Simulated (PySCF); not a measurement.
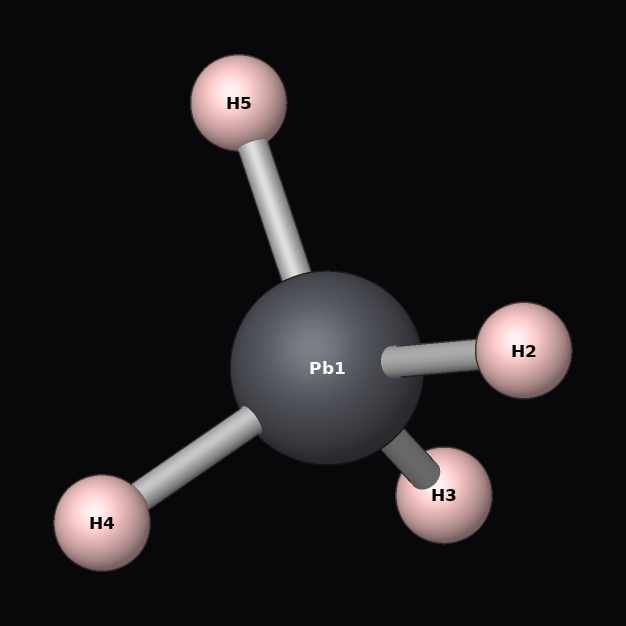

The questions are on atomic polar tensor charges. The geometry was computed by an optimisation with BP86/def2-TZVP with core potentials. Level of theory: RKS-based BP86, Pb def2-TZVP with ECP60, H def2-TZVP; scalar-relativistic core potentials; density fitting (PySCF 2.14.0).

Give the atomic polar tensor charges atom by atom.

| atom | value (e) |
| --- | --- |
| Pb1 | 1.08 |
| H2 | −0.27 |
| H3 | −0.27 |
| H4 | −0.27 |
| H5 | −0.27 |

Run time: the PySCF run behind this (5 atoms in its input) took 5.4 s of wall time on 4 threads (processor not recorded).
